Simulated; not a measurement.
# CaO (001) on ZrC(001): work function and capacitance

Aim: how a film of CaO (001) changes the work function of ZrC(001), and how thick it looks to a field.

Calculated with an electronic-structure code; plane-wave DFT, PBE-D3(BJ), built-in PAW (set soft_1); PAW set soft_1, in the first sound run; inputs show where later runs differ.

**1. Starting point**

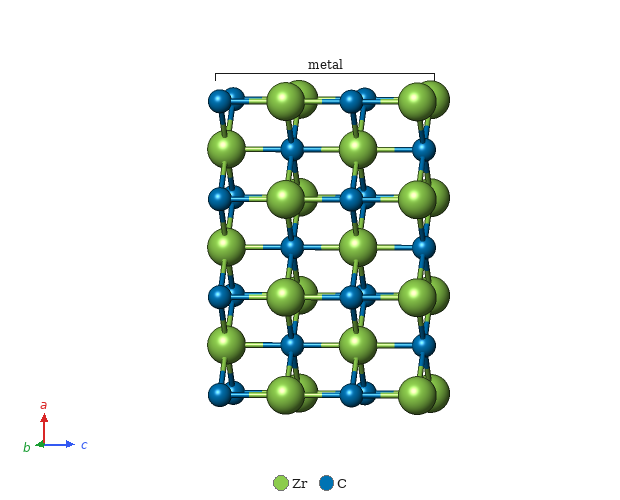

The cell as given, from the side, with the c axis across the page (zirconium green, carbon blue). 3×1×1 cells are drawn. Some periodic images of atoms are drawn too.

The cell holds 8 atoms: 4 Zr and 4 C. Its edges and angles: a = 3.401 Å, b = 3.401 Å, c = 24.921 Å, α = 90.0°, β = 90.0°, γ = 90.0°. Vacuum lies along c.

As a file:

```cif
data_structure
_symmetry_space_group_name_H-M 'P 1'
_symmetry_Int_Tables_number 1
_cell_length_a 3.4012
_cell_length_b 3.4012
_cell_length_c 24.9207
_cell_angle_alpha 90.000
_cell_angle_beta 90.000
_cell_angle_gamma 90.000
_cell_volume 288.28
loop_
_atom_site_label
_atom_site_type_symbol
_atom_site_fract_x
_atom_site_fract_y
_atom_site_fract_z
_atom_site_occupancy
Zr1 Zr 0.50000 0.50000 0.36115 1
C2 C 0.00000 0.00000 0.36115 1
Zr3 Zr 0.00000 0.00000 0.45372 1
C4 C 0.50000 0.50000 0.45372 1
Zr5 Zr 0.50000 0.50000 0.54628 1
C6 C 0.00000 0.00000 0.54628 1
Zr7 Zr 0.00000 0.00000 0.63885 1
C8 C 0.50000 0.50000 0.63885 1
```

**2. The bare metal**

The metal alone, strained to the film's lattice, gives the work function from which the change is counted. The dipole correction removes the false field that a one-sided slab makes across the periodic vacuum, so each face gets a flat vacuum level of its own.

input.yaml reads:

```yaml
crystal:
  lattice:
    - [3.40118362, 0.0, 0.0]
    - [0.0, 3.40118362, 0.0]
    - [0.0, 0.0, 24.920721004]
  atoms:
    - { symbol: Zr, position: [0.5, 0.5, 0.3611452493] }
    - { symbol: C, position: [0.0, 0.0, 0.3611452493] }
    - { symbol: Zr, position: [0.0, 0.0, 0.4537150831] }
    - { symbol: C, position: [0.5, 0.5, 0.4537150831] }
    - { symbol: Zr, position: [0.5, 0.5, 0.5462849169] }
    - { symbol: C, position: [0.0, 0.0, 0.5462849169] }
    - { symbol: Zr, position: [0.0, 0.0, 0.6388547507] }
    - { symbol: C, position: [0.5, 0.5, 0.6388547507] }
kpoints:
  mp_grid: { grid: [10, 10, 1] }
hamiltonian:
  xc: pbe
  dispersion: d3bj
  pseudopotentials: { kind: paw, paw: { folder: soft_1 } }
scf:
  occupations: { method: fermi_dirac, width: 0.1 }
  convergence: { dr2_threshold: 1.0e-09 }
efield:
  axis: 3
  dipole_correction: true
  ramp_position: 0.97
  ramp_width: 0.06
relax:
  f_tol: 0.01
  max_steps: 90
  constraints: [{ sites: [0, 1, 2, 3] }]
output:
  write_potential: true
  write_density: true
  volumetric_format: npy
```

Command:

```bash
$ dft run input.yaml --threads 4 --pin off --max-ram 8192MiB --backend cpu --events-out ev --progress --plain --runs-dir out
```

Numbers of over 12 decimals in the logs are rounded to 6 here.

The program printed:

```text
Engine: dft, aarch64-unknown-linux-gnu
Pseudopotentials: kind: paw
Pseudopotential: Zr, paw, valence charge 12, recommended cutoff 420 eV (normal), soft_1/Zr.paw
Pseudopotential: C, paw, valence charge 4, recommended cutoff 420 eV (normal), soft_1/C.paw
Functional definition: PBE
  parameter kappa = 0.804
  parameter beta = 0.066725
  exchange = pbe_x(kappa = kappa, mu = beta*pi^2/3)
  correlation = pbe_c(beta = beta)
Crystal: 8 atoms, lattice volume = 288.284 Å³
Basis set: ecut = 420 eV, 5639 PW (Γ), exchange–correlation on 48×48×360 points (8 copies of the dense FFT grid, shifted against one another)
Bands: 40, of which v1, the nominal top of the filled ones, is band 32 counted from 1 (31 counted from 0)
Symmetry: 8 space group operations
k-points: 21 of 100
Non-local potential: Zr, projectors of the file, l = 0: 3, l = 1: 2, l = 2: 2, l = 3: 1
Non-local potential: C, projectors of the file, l = 0: 2, l = 1: 2, l = 2: 1
PAW form: soft (Blöchl's): semilocal exchange-correlation on the pseudo side does not see the compensation charge
PAW one-centre angular grid: Zr, 590 points (default); XC on 64 Gauss nodes
PAW one-centre angular grid: C, 110 points (default); XC on 64 Gauss nodes
Initial density: superposition of atomic densities (neutral atoms: chi_scale 0, normalization atom)
Initial wavefunctions: pseudopotential atomic-orbital guess
Functional: x = pbe(κ = 0.804, μ = 0.219515), c = pbe(β = 0.066725)
SCF iter   1: F=—  HF=-17756.057201 eV  |F-HF|=—  |Δ(HF+E_count)|=         —  Δρ=8.89e-2  dr2=4.46e1  ethr=3.10e-3  p=0.000 e·Å  D=7.01e-14 V/Å  ΔV_dip=-0.00 eV  dr2_dipole=5.92e-7  V_vac-E_F(+/−)=9.68/9.68 eV  ⟨swp⟩=7.3  Hψ=4165  notcnv=0  defer=1
efield: sawtooth ramp at fractional position 0.9700 (set: `efield.ramp_position`, or a place that a band, a saddle search or an elastic batch's reference lends), width 0.0600; the density the first Hamiltonian is built on has a dipole p = 0.000 e·Å; the dipole correction subtracts the counter field D = 7.01e-14 V/Å, which shifts the + side's vacuum level by -0.00 eV against the − side's; the planar-averaged density in the ramp window peaks in size at 8.4e-9 e/Å³
preconditioner: auto → LDOS  [metal: Δε(μ)=0.276 eV  Ē_g=8.086 eV  σ=0.100 eV  W_gap=0.47  n_scr=52 (ndim 8)  ℏωp=12.4 eV  f_vac=0.537  D(μ)=0.40/eV (n_scr^D=2)  β→1.0]
SCF iter   2: F=—  HF=-17853.682910 eV  |F-HF|=—  |Δ(HF+E_count)|=    9.76e1  Δρ=2.51e-1  dr2=2.32e3  ethr=3.10e-3  p=0.000 e·Å  D=9.67e-5 V/Å  ΔV_dip=-0.00 eV  dr2_dipole=2.76e-4  V_vac-E_F(+/−)=-3.03/-3.03 eV  ⟨swp⟩=18.8  Hψ=11164  notcnv=1  defer=34  recentre
SCF iter   3: F=—  HF=-17749.013260 eV  |F-HF|=—  |Δ(HF+E_count)|=    1.05e2  Δρ=3.54e-2  dr2=2.04e1  ethr=3.10e-3  p=0.000 e·Å  D=1.01e-5 V/Å  ΔV_dip=-0.00 eV  dr2_dipole=2.33e-9  V_vac-E_F(+/−)=8.45/8.45 eV  ⟨swp⟩=12.1  Hψ=6711  notcnv=1  defer=4
SCF iter   4: F=—  HF=-17747.249516 eV  |F-HF|=—  |Δ(HF+E_count)|=    1.76e0  Δρ=1.33e-2  dr2=7.28e0  ethr=3.10e-3  p=-0.001 e·Å  D=-3.91e-4 V/Å  ΔV_dip=0.01 eV  dr2_dipole=2.57e-6  V_vac-E_F(+/−)=12.62/12.65 eV  ⟨swp⟩=7.2  Hψ=2222  notcnv=0  defer=20
SCF iter   5: F=—  HF=-17746.652245 eV  |F-HF|=—  |Δ(HF+E_count)|=   5.97e-1  Δρ=7.72e-3  dr2=2.82e0  ethr=3.10e-3  p=-0.001 e·Å  D=-4.23e-4 V/Å  ΔV_dip=0.01 eV  dr2_dipole=7.85e-7  V_vac-E_F(+/−)=11.97/12.01 eV  ⟨swp⟩=6.9  Hψ=1763  notcnv=0  defer=17
SCF iter   6: F=—  HF=-17745.868273 eV  |F-HF|=—  |Δ(HF+E_count)|=   7.84e-1  Δρ=3.28e-3  dr2=4.20e-1  ethr=3.10e-3  p=-0.000 e·Å  D=-1.90e-4 V/Å  ΔV_dip=0.00 eV  dr2_dipole=1.27e-6  V_vac-E_F(+/−)=6.72/6.74 eV  ⟨swp⟩=5.6  Hψ=1598  notcnv=0  defer=11
SCF iter   7: F=—  HF=-17745.800905 eV  |F-HF|=—  |Δ(HF+E_count)|=   6.74e-2  Δρ=1.37e-3  dr2=9.58e-2  ethr=6.56e-4  p=-0.000 e·Å  D=-5.94e-5 V/Å  ΔV_dip=0.00 eV  dr2_dipole=2.90e-7  V_vac-E_F(+/−)=5.42/5.43 eV  ⟨swp⟩=4.9  Hψ=1621  notcnv=0  defer=11
SCF iter   8: F=—  HF=-17745.789238 eV  |F-HF|=—  |Δ(HF+E_count)|=   1.17e-2  Δρ=8.12e-4  dr2=5.45e-2  ethr=1.50e-4  p=-0.000 e·Å  D=-2.04e-5 V/Å  ΔV_dip=0.00 eV  dr2_dipole=1.38e-7  V_vac-E_F(+/−)=4.81/4.81 eV  ⟨swp⟩=1.6  Hψ=926  notcnv=0  defer=10
SCF iter   9: F=—  HF=-17745.780409 eV  |F-HF|=—  |Δ(HF+E_count)|=   8.83e-3  Δρ=3.80e-4  dr2=1.18e-2  ethr=8.51e-5  p=-0.000 e·Å  D=-3.44e-5 V/Å  ΔV_dip=0.00 eV  dr2_dipole=5.22e-8  V_vac-E_F(+/−)=4.20/4.20 eV  ⟨swp⟩=2.2  Hψ=982  notcnv=0  defer=10
SCF iter  10: F=—  HF=-17745.779687 eV  |F-HF|=—  |Δ(HF+E_count)|=   7.22e-4  Δρ=6.60e-5  dr2=3.32e-5  ethr=1.84e-5  p=0.000 e·Å  D=2.12e-5 V/Å  ΔV_dip=-0.00 eV  dr2_dipole=9.92e-8  V_vac-E_F(+/−)=3.70/3.70 eV  ⟨swp⟩=2.7  Hψ=1123  notcnv=0  defer=10
SCF iter  11: F=—  HF=-17745.779755 eV  |F-HF|=—  |Δ(HF+E_count)|=   6.84e-5  Δρ=4.95e-5  dr2=1.22e-5  ethr=5.19e-8  p=-0.000 e·Å  D=-1.96e-5 V/Å  ΔV_dip=0.00 eV  dr2_dipole=4.45e-8  V_vac-E_F(+/−)=3.72/3.71 eV  ⟨swp⟩=3.2  Hψ=1776  notcnv=0  defer=10
SCF iter  12: F=—  HF=-17745.779751 eV  |F-HF|=—  |Δ(HF+E_count)|=   4.32e-6  Δρ=1.37e-5  dr2=8.26e-7  ethr=1.91e-8  p=0.000 e·Å  D=2.85e-6 V/Å  ΔV_dip=-0.00 eV  dr2_dipole=1.29e-10  V_vac-E_F(+/−)=3.71/3.71 eV  ⟨swp⟩=2.1  Hψ=1160  notcnv=0  defer=10
SCF iter  13: F=—  HF=-17745.779814 eV  |F-HF|=—  |Δ(HF+E_count)|=   6.27e-5  Δρ=9.55e-6  dr2=4.98e-7  ethr=1.29e-9  p=-0.000 e·Å  D=-9.10e-6 V/Å  ΔV_dip=0.00 eV  dr2_dipole=6.29e-9  V_vac-E_F(+/−)=3.71/3.71 eV  ⟨swp⟩=2.8  Hψ=1661  notcnv=0  defer=10
SCF iter  14: F=—  HF=-17745.779814 eV  |F-HF|=—  |Δ(HF+E_count)|=   5.16e-8  Δρ=1.49e-6  dr2=7.20e-9  ethr=7.78e-10  p=0.000 e·Å  D=7.09e-7 V/Å  ΔV_dip=-0.00 eV  dr2_dipole=2.26e-11  V_vac-E_F(+/−)=3.71/3.71 eV  ⟨swp⟩=2.0  Hψ=1182  notcnv=0  defer=9
SCF iter  15: F=—  HF=-17745.779814 eV  |F-HF|=—  |Δ(HF+E_count)|=   2.41e-9  Δρ=5.87e-7  dr2=1.52e-9  ethr=1.13e-11  p=-0.000 e·Å  D=-3.95e-7 V/Å  ΔV_dip=0.00 eV  dr2_dipole=1.60e-11  V_vac-E_F(+/−)=3.71/3.71 eV  ⟨swp⟩=3.0  Hψ=1643  notcnv=0  defer=9
SCF iter  16: F=-17745.779814 eV  HF=-17745.779814 eV  |F-HF|=3.27e-10  |Δ(HF+E_count)|=   4.57e-9  Δρ=1.68e-7  dr2=6.35e-11  ethr=1.56e-12  p=0.000 e·Å  D=4.15e-8 V/Å  ΔV_dip=-0.00 eV  dr2_dipole=4.59e-18  V_vac-E_F(+/−)=3.71/3.71 eV  ⟨swp⟩=9.2  Hψ=5068  notcnv=0
SCF 1 converged in 16 iterations: F = -17745.779814 eV  dr2 = 6.35e-11
  greatest PAW one-centre occupation: 0.997 electrons in one spin orbital (limit 2), on the Zr atom at site 2 (counted from 0), in its partial waves of l = 0
relax step   1: F+E_penalty+E_count = -17745.77981365 eV  Δ(F+E_penalty+E_count) = +0.000e0 eV  max|allowed force component| = 1.153e0 eV/Å  Δτ_max = 0.0000 Å  (16 SCF iters, accepted)
[...]
SCF iter   4: F=—  HF=-17745.831350 eV  |F-HF|=—  |Δ(HF+E_count)|=   1.22e-3  Δρ=1.69e-4  dr2=1.94e-4  ethr=1.15e-5  p=-0.020 e·Å  D=-1.24e-2 V/Å  ΔV_dip=0.31 eV  dr2_dipole=2.86e-5  V_vac-E_F(+/−)=4.02/3.71 eV  ⟨swp⟩=2.0  Hψ=1171  notcnv=0  defer=8
SCF iter   5: F=—  HF=-17745.831312 eV  |F-HF|=—  |Δ(HF+E_count)|=   3.77e-5  Δρ=5.90e-5  dr2=1.41e-5  ethr=3.03e-7  p=-0.019 e·Å  D=-1.19e-2 V/Å  ΔV_dip=0.30 eV  dr2_dipole=2.53e-8  V_vac-E_F(+/−)=4.02/3.72 eV  ⟨swp⟩=3.0  Hψ=1405  notcnv=0  defer=8
SCF iter   6: F=—  HF=-17745.831337 eV  |F-HF|=—  |Δ(HF+E_count)|=   2.52e-5  Δρ=1.09e-5  dr2=1.00e-6  ethr=2.20e-8  p=-0.019 e·Å  D=-1.20e-2 V/Å  ΔV_dip=0.30 eV  dr2_dipole=1.44e-8  V_vac-E_F(+/−)=4.02/3.72 eV  ⟨swp⟩=2.0  Hψ=1176  notcnv=0  defer=8
SCF iter   7: F=—  HF=-17745.831401 eV  |F-HF|=—  |Δ(HF+E_count)|=   6.37e-5  Δρ=4.32e-6  dr2=9.72e-8  ethr=1.56e-9  p=-0.019 e·Å  D=-1.19e-2 V/Å  ΔV_dip=0.30 eV  dr2_dipole=1.68e-11  V_vac-E_F(+/−)=4.02/3.72 eV  ⟨swp⟩=2.1  Hψ=1222  notcnv=0  defer=8
SCF iter   8: F=—  HF=-17745.831401 eV  |F-HF|=—  |Δ(HF+E_count)|=   4.57e-8  Δρ=1.05e-6  dr2=3.55e-9  ethr=1.52e-10  p=-0.019 e·Å  D=-1.20e-2 V/Å  ΔV_dip=0.30 eV  dr2_dipole=1.11e-10  V_vac-E_F(+/−)=4.02/3.72 eV  ⟨swp⟩=2.0  Hψ=1196  notcnv=0  defer=8
SCF iter   9: F=-17745.831401 eV  HF=-17745.831401 eV  |F-HF|=9.68e-10  |Δ(HF+E_count)|=   1.05e-8  Δρ=3.56e-7  dr2=3.39e-10  ethr=1.56e-12  p=-0.019 e·Å  D=-1.20e-2 V/Å  ΔV_dip=0.30 eV  dr2_dipole=1.85e-12  V_vac-E_F(+/−)=4.02/3.72 eV  ⟨swp⟩=9.2  Hψ=5466  notcnv=0
SCF 3 converged in 9 iterations: F = -17745.831401 eV  dr2 = 3.39e-10
relax step   3: F+E_penalty+E_count = -17745.83140109 eV  Δ(F+E_penalty+E_count) = -5.159e-2 eV  max|allowed force component| = 8.608e-2 eV/Å  Δτ_max = 0.0868 Å  (9 SCF iters, accepted)
[...]
relax step   4: F+E_penalty+E_count = -17745.83192875 eV  Δ(F+E_penalty+E_count) = -5.277e-4 eV  max|allowed force component| = 2.879e-2 eV/Å  Δτ_max = 0.0073 Å  (7 SCF iters, accepted)
SCF iter   1: F=—  HF=-17745.831913 eV  |F-HF|=—  |Δ(HF+E_count)|=         —  Δρ=1.11e-4  dr2=7.67e-5  ethr=6.30e-7  p=-0.018 e·Å  D=-1.11e-2 V/Å  ΔV_dip=0.28 eV  dr2_dipole=1.58e-6  V_vac-E_F(+/−)=3.99/3.71 eV  ⟨swp⟩=2.3  Hψ=1494  notcnv=0  defer=8
efield: sawtooth ramp at fractional position 0.9700 (set: `efield.ramp_position`, or a place that a band, a saddle search or an elastic batch's reference lends), width 0.0600; the density the first Hamiltonian is built on has a dipole p = -0.018 e·Å; the dipole correction subtracts the counter field D = -1.11e-2 V/Å, which shifts the + side's vacuum level by +0.28 eV against the − side's; the planar-averaged density in the ramp window peaks in size at 2.0e-7 e/Å³
preconditioner: auto → LDOS  [metal: Δε(μ)=0.138 eV  Ē_g=6.519 eV  σ=0.100 eV  W_gap=0.33  n_scr=52 (ndim 8)  ℏωp=12.4 eV  f_vac=0.566  D(μ)=1.24/eV (n_scr^D=6)  β→1.0]
SCF iter   2: F=—  HF=-17745.831949 eV  |F-HF|=—  |Δ(HF+E_count)|=   3.61e-5  Δρ=1.17e-4  dr2=1.34e-4  ethr=1.20e-7  p=-0.019 e·Å  D=-1.19e-2 V/Å  ΔV_dip=0.30 eV  dr2_dipole=1.98e-6  V_vac-E_F(+/−)=4.01/3.71 eV  ⟨swp⟩=2.9  Hψ=1610  notcnv=0  defer=8
SCF iter   3: F=—  HF=-17745.831923 eV  |F-HF|=—  |Δ(HF+E_count)|=   2.65e-5  Δρ=2.24e-5  dr2=3.97e-6  ethr=1.20e-7  p=-0.018 e·Å  D=-1.14e-2 V/Å  ΔV_dip=0.29 eV  dr2_dipole=1.25e-7  V_vac-E_F(+/−)=4.00/3.71 eV  ⟨swp⟩=2.0  Hψ=1389  notcnv=0  defer=8
SCF iter   4: F=—  HF=-17745.831985 eV  |F-HF|=—  |Δ(HF+E_count)|=   6.26e-5  Δρ=4.48e-6  dr2=1.95e-7  ethr=6.20e-9  p=-0.018 e·Å  D=-1.15e-2 V/Å  ΔV_dip=0.29 eV  dr2_dipole=3.43e-9  V_vac-E_F(+/−)=4.00/3.71 eV  ⟨swp⟩=2.4  Hψ=1427  notcnv=0  defer=8
SCF iter   5: F=—  HF=-17745.831985 eV  |F-HF|=—  |Δ(HF+E_count)|=   2.15e-8  Δρ=1.51e-6  dr2=1.46e-8  ethr=3.04e-10  p=-0.018 e·Å  D=-1.15e-2 V/Å  ΔV_dip=0.29 eV  dr2_dipole=1.51e-10  V_vac-E_F(+/−)=4.00/3.71 eV  ⟨swp⟩=2.5  Hψ=1522  notcnv=0  defer=8
SCF iter   6: F=-17745.831985 eV  HF=-17745.831985 eV  |F-HF|=1.45e-9  |Δ(HF+E_count)|=   4.84e-9  Δρ=3.78e-7  dr2=6.62e-10  ethr=1.56e-12  p=-0.018 e·Å  D=-1.15e-2 V/Å  ΔV_dip=0.29 eV  dr2_dipole=4.53e-12  V_vac-E_F(+/−)=4.00/3.71 eV  ⟨swp⟩=7.0  Hψ=5709  notcnv=0
SCF 5 converged in 6 iterations: F = -17745.831985 eV  dr2 = 6.62e-10
relax step   5: F+E_penalty+E_count = -17745.83198524 eV  Δ(F+E_penalty+E_count) = -5.650e-5 eV  max|allowed force component| = 1.915e-3 eV/Å  Δτ_max = 0.0023 Å  (6 SCF iters, accepted)
NSCF: frozen V_eff on 21 k-points
the band table was solved once a step of the walk had ended and its energy, with any forces and stress, was formed, with the checks that follow a solve (4245 applications of the Hamiltonian). They found nothing against the state; the energy, forces and stress were not computed again (output.eigenvalues in the input reference)
SCF converged after 6 iterations
Free energy (F): -17745.831985 eV
Harris-Foulkes:  -17745.831985 eV  (|F-HF|=1.45e-9)
Internal energy: -17745.788866 eV  (E = F + TS)
E sigma→0 (E₀):  -17745.810425 eV
Entropy (-TS):   -0.043120 eV (-5.390 meV/atom)
Fermi energy:    2.937249 eV
Dipole field:    D = -0.011485 V/Å  (p = -0.018298 e·Å, saw-weighted, corrected)
Work function:   Φ+ = 4.0007 eV   Φ− = 3.7145 eV
Levels:          The Fermi level and band energies are counted from a zero that moves with the ramp; work functions are not
--- Per-component energies (eV) ---
  E_band       = -957.570389
  E_kinetic    = 1593.099943
  E_local      = -56806.132520  (includes V_loc(G=0)·N_el)
  E_nonlocal   = 386.811247
  E_hartree    = 27617.160597
  E_xc         = -806.266229
  E_vxc        = -962.169703  (∫ρ·V_xc dr)
  E_paw        = -12251.578043  (= ΣΔE_a)
  E_vpaw       = -403.489142  (= ΣTr[D̂ρ^β])
  E_aug_tail   = -0.000034  (compensation charges beyond the density's cutoff)
  E_efield     = 0.000105  (sawtooth field / dipole correction)
  E_vefield    = -0.013466  (∫n·V_field dr)
  E_ewald      = 22523.431096
  E_disp       = -2.315027  (pairwise vdW)
  E_smearing   = -0.043120  (= −TS)
  E_closure    = -0.000000  (closes the sum)
  Σ components = -17745.831985   (vs F -17745.831985, Δ=0.00e0)
--- Forces (eV/Å), atoms counted from 1 ---
  atom   1  Zr     0.00000000     0.00000000     1.13934653
  atom   2  C      0.00000000     0.00000000    -0.46628851
  atom   3  Zr     0.00000000     0.00000000    -0.01258080
  atom   4  C      0.00000000     0.00000000    -0.65976902
  atom   5  Zr     0.00000000     0.00000000     0.00065238
  atom   6  C      0.00000000     0.00000000    -0.00021705
  atom   7  Zr    -0.00000000     0.00000000     0.00078261
  atom   8  C      0.00000000     0.00000000    -0.00191465
  max |Σ_I F_I| component: 1.15e-5 eV/Å
--- Band table (eV; the first three rows and the last of 21) ---
  k-point 0: bands = [... 28 lower, 2.5334, 2.5334, 3.0754, 3.0759, 3.0759, 3.7536, 3.7536, 3.9553, ... 4 higher]
  k-point 1: bands = [... 28 lower, 2.1674, 2.5902, 2.7196, 3.0849, 3.0932, 3.3780, 3.7695, 4.4649, ... 4 higher]
  k-point 2: bands = [... 28 lower, 1.6094, 1.8153, 1.9721, 2.1472, 3.8329, 4.1390, 4.4166, 4.7679, ... 4 higher]
  k-point 20: bands = [... 28 lower, 2.3749, 2.3749, 2.8177, 2.8177, 2.8767, 3.0140, 4.7488, 4.7488, ... 4 higher]
--- Relaxed structure (5 steps of the walk, 4 accepted, 0 SCFs on fresh bases) ---
  F+E_penalty+E_count = -17745.83198524 eV   max|allowed force component| = 1.915e-3 eV/Å
  atoms:
    - { symbol: Zr, position: [0.500000, 0.500000, 0.361145] }
    - { symbol: C, position: [0.0, 0.0, 0.361145] }
    - { symbol: Zr, position: [0.0, 0.0, 0.453715] }
    - { symbol: C, position: [0.500000, 0.500000, 0.453715] }
    - { symbol: Zr, position: [0.500000, 0.500000, 0.545534] }
    - { symbol: C, position: [0, 0.0, 0.546740] }
    - { symbol: Zr, position: [0, 0.0, 0.635580] }
    - { symbol: C, position: [0.500000, 0.500000, 0.638534] }
```

Elapsed: 37 s, on 4 threads of Arm Neoverse V1, shared host; peak memory 0.64 GiB.

Relaxation path:

| step | energy less that of the first step (eV) | largest force component (eV/Å) |
| --- | --- | --- |
| 1 | 0.0000 | 1.1532 |
| 2 | 0.0715 | 1.9331 |
| 3 | -0.0516 | 0.0861 |
| 4 | -0.0521 | 0.0288 |
| 5 | -0.0522 | 0.0019 |

Relaxation step 2 was tried and not accepted.

Forces are held to the 8 operations that the run works with; a distortion that breaks them can't arise in this run.

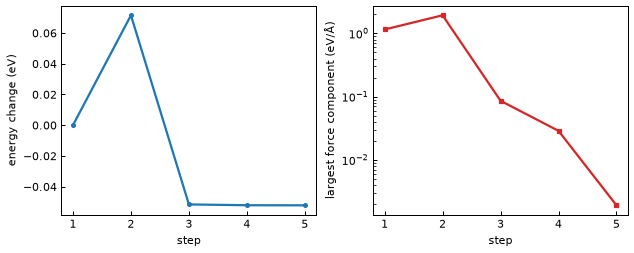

Energy and largest force along the relaxation.

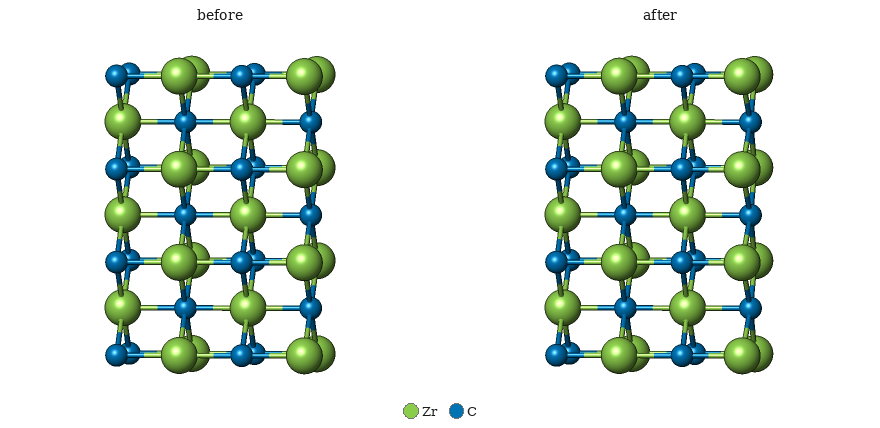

The structure before and after the relaxation, drawn at the same scale.

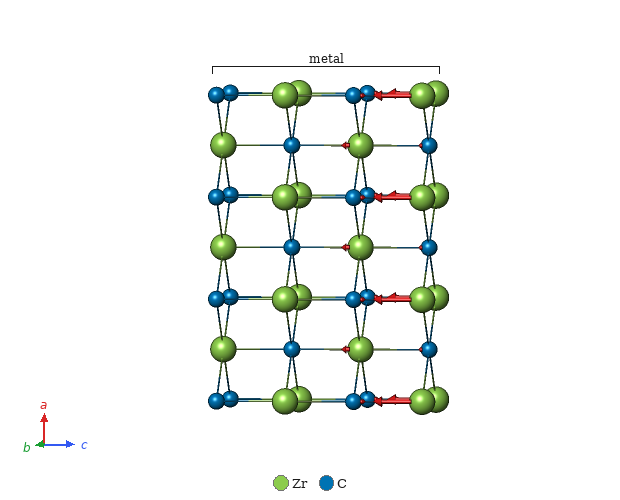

Displacements in the relaxation, exaggerated; the longest in the cell stands for 0.08 Å. 3×1×1 cells are drawn. Some periodic images of atoms are drawn too.

The atoms that moved most (Å):

| atom | dx | dy | dz | length |
| --- | --- | --- | --- | --- |
| Zr7 | 0.000 | 0.000 | -0.082 | 0.082 |
| Zr5 | 0.000 | 0.000 | -0.019 | 0.019 |
| C6 | 0.000 | 0.000 | 0.011 | 0.011 |
| C8 | 0.000 | 0.000 | -0.008 | 0.008 |

This step gave:

- energy at zero smearing: -17745.8104 eV
- work function, upper face: 4.001 eV
- work function, lower face: 3.714 eV
- dipole along the normal: -0.01830 e·Å
- step between the vacuum levels: 0.2862 eV

[end of part 1 of 5]

[Logs are printed without paths, hosts, clocks, repeated set-up lines and the standing remarks that a program may print on its own settings, such as how far it seeks lower states.]

[Hosts, paths, dates, database ids (printed as entryN), source tags and the programs' standing remarks are cut or masked in the printed files.]

[Maps of the electrostatic potential energy from the program leave out the sawtooth potential of an applied field or a dipole correction, so their vacuum need not be flat; planar profiles and work functions include it.]
